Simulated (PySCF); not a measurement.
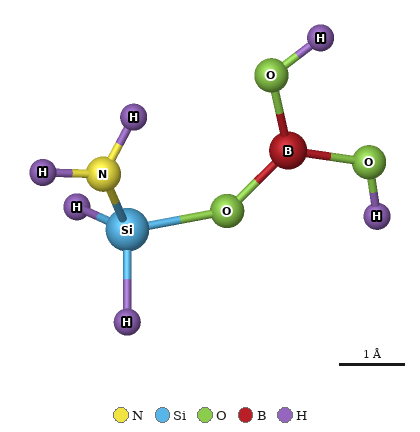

*The input geometry (ball-and-stick view, seen at a tilt).*

Bond lengths as drawn: B–O 1.34 to 1.37 Å, H–N 1.01 Å, H–O 0.96 Å, H–Si 1.46 to 1.47 Å, N–Si 1.72 Å and O–Si 1.63 Å.

**Run report: BSiNH$_{6}$O$_{3}$, spin–spin coupling calculation**

The run: spin–spin coupling calculation of BSiNH$_{6}$O$_{3}$. Method and program: PW91/MINI indirect spin-spin coupling, non-relativistic, IEF-PCM chloroform (PySCF 2.14.0).

The geometry comes from this level: GFN2-xTB. It belongs to a series of runs on one base structure; here: solvent chloroform; PW91/MINI.

Input file:
```
{"job": {"kind": "j", "xc": "PW91", "basis": "MINI", "solvent": "chloroform"}, "charge": 0, "multiplicity": 1}
N     -1.909417     0.407472     0.648543
Si    -1.127221    -0.991016     0.031019
O      0.481244    -0.752913     0.029905
B      1.371450     0.244025    -0.026154
O      0.968847     1.540743    -0.153019
O      2.711681    -0.008951     0.039958
H     -1.467474     1.295425     0.465563
H     -2.911782     0.492198     0.640852
H     -1.302749    -2.084239     0.985242
H     -1.450683    -1.362766    -1.354154
H      1.704385     2.153273    -0.176729
H      2.932915    -0.933936     0.137107
```

The first line tells a small driver script what to run in PySCF; the rest is the geometry in Å.

Machine: 1 CPU thread, shared host.

Launched with:
```bash
OMP_NUM_THREADS=1 python <driver script> task.json out
```

Log:
```
coarse grid: 10752 points
cycle   1  E = -594.2652317503  dE =  1.147e+00  |g| = 9.345e-01  |ddm| = 4.788e+00
cycle   2  E = -594.0402675395  dE =  2.250e-01  |g| = 1.304e+00  |ddm| = 3.761e+00
cycle   3  E = -594.5604644525  dE = -5.202e-01  |g| = 1.628e-01  |ddm| = 2.411e+00
cycle   4  E = -594.5679189567  dE = -7.455e-03  |g| = 5.694e-02  |ddm| = 3.447e-01
cycle   5  E = -594.5687624149  dE = -8.435e-04  |g| = 2.040e-02  |ddm| = 1.071e-01
cycle   6  E = -594.5688930379  dE = -1.306e-04  |g| = 3.053e-03  |ddm| = 3.962e-02
cycle   7  E = -594.5688964921  dE = -3.454e-06  |g| = 2.851e-04  |ddm| = 7.050e-03
final grid: 99984 points
cycle   8  E = -594.6242766367  dE = -1.271e-05  |g| = 3.813e-03  |ddm| = 1.923e-02
cycle   9  E = -594.6242709084  dE =  5.728e-06  |g| = 5.897e-03  |ddm| = 1.518e-02
cycle  10  E = -594.6242810937  dE = -1.019e-05  |g| = 8.912e-04  |ddm| = 1.018e-02
cycle  11  E = -594.6242813447  dE = -2.510e-07  |g| = 2.107e-04  |ddm| = 1.762e-03
cycle  12  E = -594.6242813591  dE = -1.436e-08  |g| = 3.295e-05  |ddm| = 4.035e-04
cycle  13  E = -594.6242813594  dE = -3.218e-10  |g| = 1.008e-05  |ddm| = 6.751e-05
```

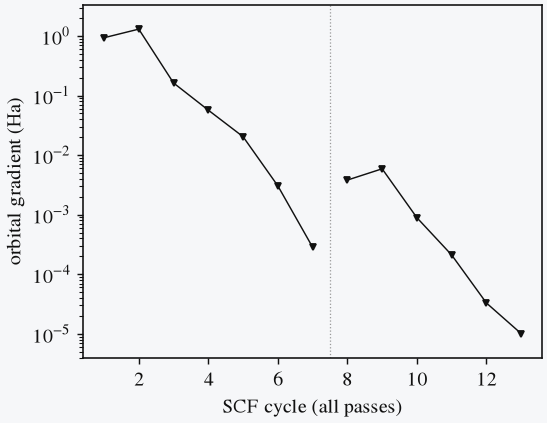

*Convergence of the self-consistent field: orbital gradient against the SCF cycle. The dotted line marks the change from a coarse to the final integration grid.*

The first 7 cycles use a coarse grid, the final grid takes over at cycle 8, and the field converges after 13 cycles in all.

```
converged SCF energy = -594.6242813594

Indirect spin-spin couplings (Hz)
  i      j    bonds     total        FC       PSO       DSO        SD
  0 N    1 Si   1      2.538     5.344    -2.958     0.041     0.111
  0 N    2 O    2      0.135     0.460    -0.400    -0.005     0.080
  0 N    3 B    3      0.116     0.098     0.009    -0.002     0.010
  0 N    4 O    4      0.293     0.234     0.062     0.009    -0.011
  0 N    5 O    4      0.273     0.283     0.005    -0.012    -0.003
  0 N    6 H    1    -32.576   -31.054    -1.002    -0.515    -0.005
  0 N    7 H    1    -32.988   -31.426    -1.073    -0.486    -0.004
  0 N    8 H    2     -9.479    -9.474    -0.116     0.091     0.021
  0 N    9 H    2     -0.566    -0.638    -0.084     0.142     0.014
  0 N   10 H    5      0.182     0.070    -0.025     0.134     0.004
  1 Si   2 O    1    -15.428   -10.381    -5.376     0.079     0.250
  1 Si   3 B    2      1.035     1.195    -0.192     0.061    -0.029
  1 Si   4 O    3     -0.417    -0.302    -0.104    -0.006    -0.005
  1 Si   5 O    3      0.027    -0.417     0.274    -0.034     0.204
  1 Si   6 H    2      4.309     3.002     0.982     0.246     0.080
  1 Si   7 H    2      1.818     0.649     0.889     0.324    -0.045
  1 Si   8 H    1   -129.758  -129.831     0.798    -0.505    -0.219
  1 Si   9 H    1   -117.642  -117.805     0.898    -0.497    -0.238
  1 Si  10 H    4      0.565     0.128     0.057     0.376     0.004
  1 Si  11 H    4      0.235     0.119    -0.043     0.185    -0.026
  2 O    3 B    1    -13.008   -15.039     2.369    -0.274    -0.064
  2 O    6 H    3     -0.430    -0.717     0.332    -0.045         -
  2 O    7 H    3     -0.803    -1.278     0.165     0.311         -
  2 O    8 H    2     -8.742    -8.387    -0.377     0.022         -
  2 O    9 H    2     -6.390    -6.235    -0.195     0.040         -
  2 O   10 H    3     -1.255    -2.113     0.510     0.347         -
  2 O   11 H    3      0.384    -0.058     0.553    -0.110         -
  3 B    4 O    1     -2.762    -5.606     3.191    -0.219    -0.127
  3 B    5 O    1      0.615    -2.206     3.175    -0.212    -0.142
  3 B    7 H    4     -0.478    -0.055     0.034    -0.451    -0.005
  3 B    8 H    3      1.968     2.356     0.041    -0.437     0.008
  3 B    9 H    3      0.467     0.711     0.006    -0.250     0.001
  3 B   10 H    2     -3.130    -2.194    -0.456    -0.499     0.020
  3 B   11 H    2     -3.383    -2.397    -0.441    -0.570     0.025
  4 O   10 H    1    -20.894   -12.408    -7.690    -0.796         -
  4 O   11 H    3      0.890    -0.131     0.615     0.406         -
  5 O    7 H    5      0.166    -0.020     0.010     0.176         -
  5 O   10 H    3      0.610     0.344     0.341    -0.075         -
  5 O   11 H    1    -20.656   -12.149    -7.726    -0.781         -
  6 H    7 H    2     -7.429    -5.162     1.711    -3.979         -
  6 H    8 H    3      4.642     6.982     0.273    -2.613         -
  6 H    9 H    3     -2.651    -1.381     0.178    -1.448         -
  6 H   10 H    6     -0.928    -0.061     0.029    -0.896         -
  6 H   11 H    6     -0.909    -0.006     0.155    -1.058         -
  7 H    8 H    3     -1.704    -0.764     0.164    -1.105         -
  7 H    9 H    3     -2.005    -1.222     0.138    -0.922         -
  7 H   10 H    6     -1.428     0.019     0.178    -1.625         -
  7 H   11 H    6     -1.134    -0.011     0.162    -1.285         -
  8 H    9 H    2     25.853    27.611     0.054    -1.812         -
  8 H   10 H    5     -1.379     0.149     0.171    -1.699         -
  8 H   11 H    5     -0.222     0.023    -0.008    -0.237         -
  9 H   10 H    5     -1.341    -0.022     0.140    -1.459         -
  9 H   11 H    5     -0.626    -0.043     0.047    -0.630         -
 10 H   11 H    4     -3.033    -0.258     0.151    -2.926         -
```

Key numbers:

```json
{"quantity": "outcome", "value": "converged"}
{"quantity": "total energy", "value": "−594.624281 hartree"}
{"quantity": "HOMO", "value": "−6.04 eV"}
{"quantity": "LUMO", "value": "0.52 eV"}
{"quantity": "dipole moment", "value": "1.33 D"}
{"quantity": "wall time", "value": "14 s"}
{"quantity": "peak memory", "value": "0.37 GiB"}
```

Settings chosen away from the usual ones: solvent chloroform; PW91/MINI.
